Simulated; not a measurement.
A series of calculations on BH2Br and related structures

**1. Relaxation**

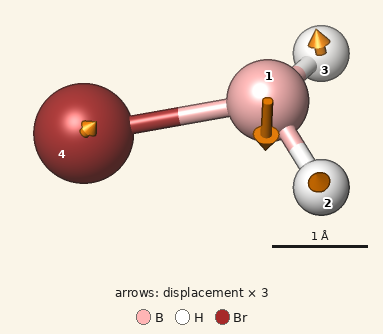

This is a relaxation of BH2Br. The starting structure is drawn; orange arrows show the displacements, magnified 3 times. The two geometries are superimposed by the best rigid fit.

The picture is a ball-and-stick view, seen from a free direction.

It is one of the separated products of a reaction.

Method: RKS PBE0-D4/def2-TZVP. Set-up: force threshold 0.005 eV/Å; at most 200 steps.

### Describe the change and its energy.

After 5 geometry steps the energy has fallen by 0.553 eV. The largest force component goes from 2.8 to 0.00015 eV/Å. The largest move after the best rigid fit is that of B1, 0.25 Å. Largest moves by element: B 0.25 Å, H 0.10 Å, Br 0.08 Å. Among the contacts that change: B1–Br4 1.995 → 1.891 Å, B1–H2 1.199 → 1.189 Å. Among the angles between lasting bonds that change: H2–B1–H3 116.4° → 124.3°, H2–B1–Br4 113.5° → 117.8°.

**2. Relaxation**

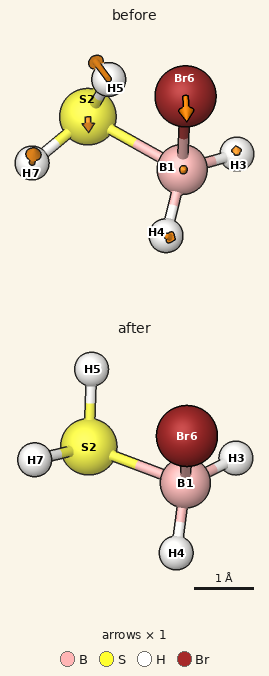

The structure of BH4SBr (started from a transition state, displaced along its imaginary mode) before (top) and after (bottom) a relaxation, at one scale. The orange arrows give the displacements, at their true length.

The picture is a ball-and-stick view, seen from a free direction.

Computed with RKS PBE0-D4/def2-TZVP.

Input
```yaml
crystal:
  periodic: [false, false, false]
  atoms:
    - {symbol: B, position_ang: [-0.674033, -0.351278, -0.224166]}
    - {symbol: S, position_ang: [1.277910, 0.073328, -0.535341]}
    - {symbol: H, position_ang: [-0.810733, -1.503189, -0.507962]}
    - {symbol: H, position_ang: [-1.359735, 0.509143, -0.698346]}
    - {symbol: H, position_ang: [1.010313, 0.035958, 0.777591]}
    - {symbol: Br, position_ang: [-0.581613, -0.179083, 1.867026]}
    - {symbol: H, position_ang: [1.137892, 1.415121, -0.678803]}
basis:
  gaussian: {orbitals: def2-TZVP}
hamiltonian: {xc: pbe0, dispersion: d4}
relax: {f_tol: 0.005, max_steps: 200}
```

**Describe what moved and what it gained.**

H5 moves most after the best rigid fit: 0.95 Å. Largest moves by element: H 0.95 Å, Br 0.53 Å, S 0.29 Å, B 0.14 Å. Some distances before and after: H5–Br6 1.941 → 3.181 Å, B1–Br6 2.100 → 1.995 Å, B1–S2 2.022 → 1.985 Å, S2–H7 1.357 → 1.347 Å. Bond angles that change, for instance: B1–S2–H5 69.6° → 100.6°, S2–B1–Br6 95.4° → 108.3°, S2–B1–H4 109.9° → 101.6°. Among other motions, groups turn about B1–S2 by about 45°. Over 8 geometry steps the energy falls by 58.8 kJ/mol. The largest force component goes from 1.9 to 0.0049 eV/Å. The run took roughly 70 core-seconds on a shared host.

**3. Reaction**

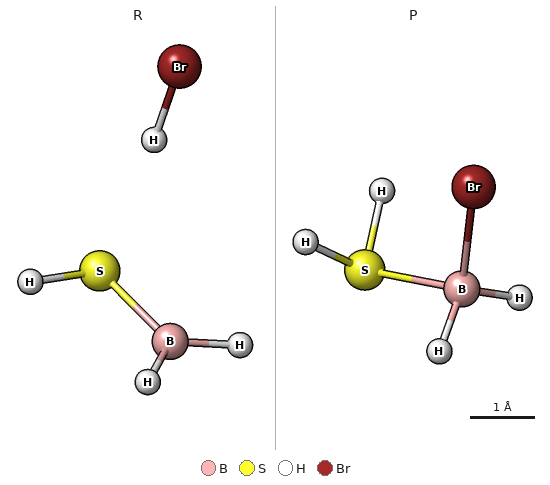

Reactant (R) and product (P) of one elementary step of BH4SBr. Style: ball-and-stick. Shown at a tilt.

Stationary points at PBE0-D4/def2-TZVP, single-point energies with CCSD(T)/CBS, RPA@PBE, BLYP-D4 (def2-TZVPP where no basis is named). The energies are electronic, without zero-point or thermal terms, and both ends are the minima reached downhill from the saddle, with any fragments still in contact. CCSD(T)/CBS stands for a frozen-core estimate: MP2 correlation extrapolated from def2-TZVPP and def2-QZVPP, CCSD(T) minus MP2 from the smaller set.

> What is the transition state like, and how high is the barrier?

Counted by bonded pieces, R holds BH₃S + HBr and P holds BH₄SBr. From R over the saddle to P, bonds form: B–Br (4.46 → 2.35 → 2.00 Å), H–S (2.51 → 1.76 → 1.35 Å). A bond breaks: Br–H (1.43 → 1.61 → 3.18 Å). The saddle has one imaginary mode, 597i cm⁻¹. With CCSD(T)/CBS the barrier is 14.4 kcal/mol from R and 20.5 kcal/mol from P, and P lies 6.2 kcal/mol below R.

| level | barrier from R (kcal/mol) | barrier from P (kcal/mol) | P less R (kcal/mol) |
| --- | --- | --- | --- |
| CCSD(T)/CBS | 14.4 | 20.5 | −6.2 |
| RPA@PBE | 15.8 | 19.9 | −4.0 |
| BLYP-D4 | 12.3 | 16.0 | −3.7 |

Against CCSD(T)/CBS, RPA@PBE comes closest on the barrier from R (+1.4 kcal/mol) and BLYP-D4 misses most (−2.0 kcal/mol).

The saddle point in the same view, with dashed sticks for the bonds that form or break:

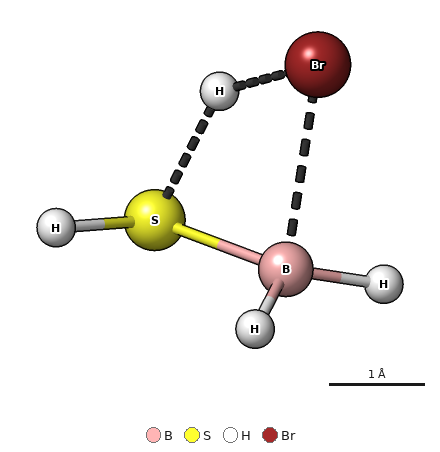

Limits of the set-up: the start holds two separate molecules, 2.5 Å apart at their closest, whose relative position is a soft coordinate.

**4. Reaction**

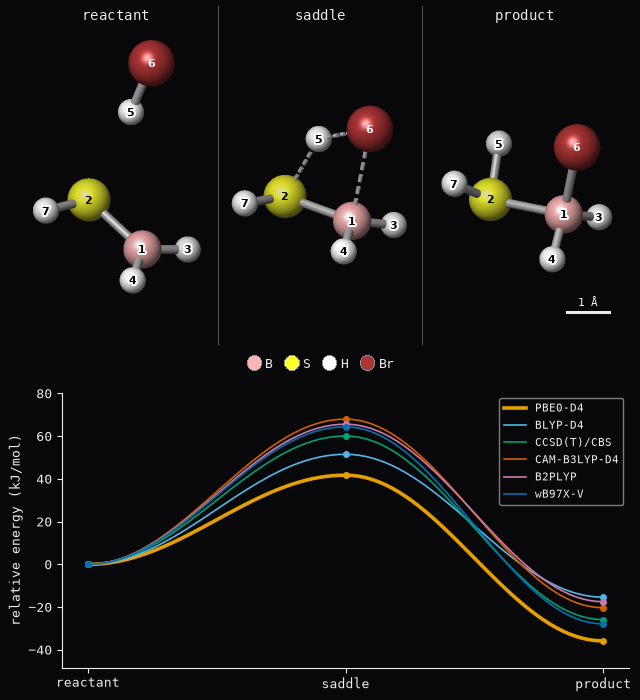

A reaction step of BH4SBr, with its energy diagram. A ball-and-stick model, seen at a tilt. Dashed sticks mark bonds that form or break.

Stationary points at PBE0-D4/def2-TZVP, single-point energies with PBE0-D4, BLYP-D4, CCSD(T)/CBS, CAM-B3LYP-D4, B2PLYP, wB97X-V (def2-TZVPP where no basis is named). The energies are electronic, without zero-point or thermal terms, and both ends are the minima reached downhill from the saddle, with any fragments still in contact. CCSD(T)/CBS stands for a frozen-core estimate: MP2 correlation extrapolated from def2-TZVPP and def2-QZVPP, CCSD(T) minus MP2 from the smaller set.

### What happens, and what does it cost?

Counted by bonded pieces, the reactant holds BH₃S + HBr and the product holds BH₄SBr. From the reactant over the saddle to the product, bonds form: B1–Br6 (4.46 → 2.35 → 2.00 Å), S2–H5 (2.51 → 1.76 → 1.35 Å). A bond breaks: H5–Br6 (1.43 → 1.61 → 3.18 Å). The saddle has one imaginary mode, 597i cm⁻¹. With PBE0-D4 the barrier is 41.8 kJ/mol from the reactant and 77.6 kJ/mol from the product, and the product lies 35.8 kJ/mol below the reactant.

```csv
level,barrier from the reactant (kJ/mol),barrier from the product (kJ/mol),the product less the reactant (kJ/mol)
PBE0-D4,41.8,77.6,−35.8
BLYP-D4,51.5,66.9,−15.3
CCSD(T)/CBS,60.1,85.9,−25.8
CAM-B3LYP-D4,68.0,88.3,−20.3
B2PLYP,65.6,83.1,−17.5
wB97X-V,64.4,92.3,−27.9
```

Against CCSD(T)/CBS, wB97X-V comes closest on the barrier from the reactant (+4.3 kJ/mol) and PBE0-D4 misses most (−18.3 kJ/mol).

Limits of the set-up: the start holds two separate molecules, 2.5 Å apart at their closest, whose relative position is a soft coordinate.
